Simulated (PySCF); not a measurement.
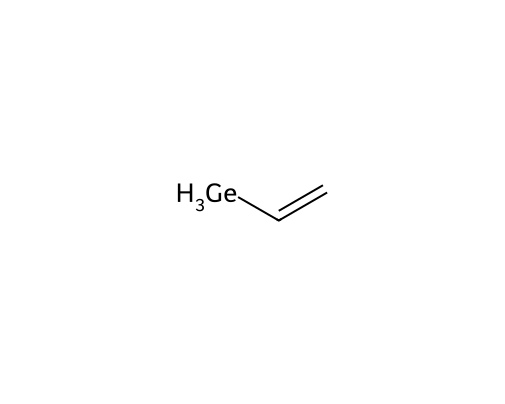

Structural formula above. The computed structure is the end point of a PBE0-D3(BJ)/def2-SVP optimisation. No frequency run is at hand to confirm it as a minimum.

What does the molecule look like in three dimensions?

It has 9 atoms: 2 carbon, 6 hydrogen and 1 germanium (C₂H₆Ge). SMILES: `C=[CH][GeH3]`. Among its groups: alkene. The point group is Cs. Coordination: 2 C trigonal planar; 1 Ge tetrahedral.

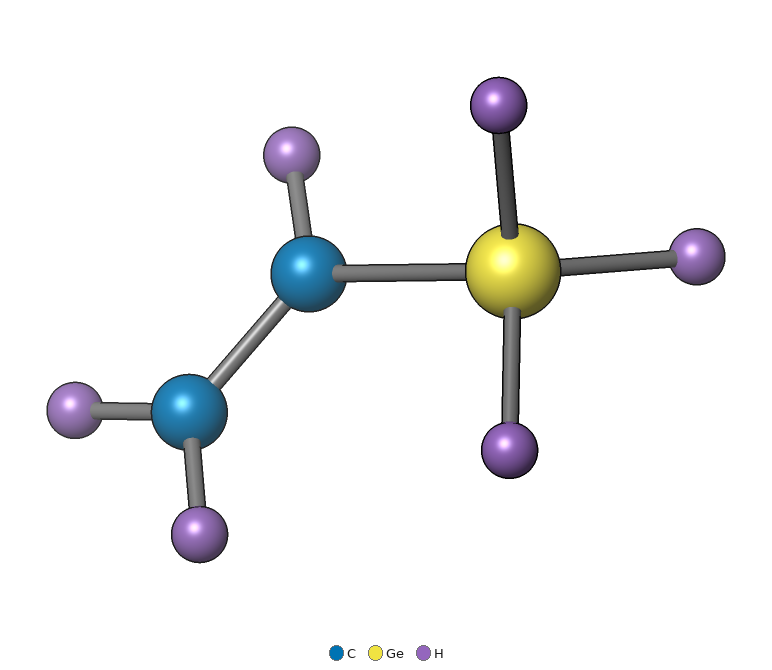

The PBE0-D3(BJ)/def2-SVP geometry optimisation behind this (9 atoms in its input) took 19 s of wall time on one thread of Arm Neoverse N1, with a peak memory of 0.37 GiB. The host was shared with other jobs, which can slow a run.
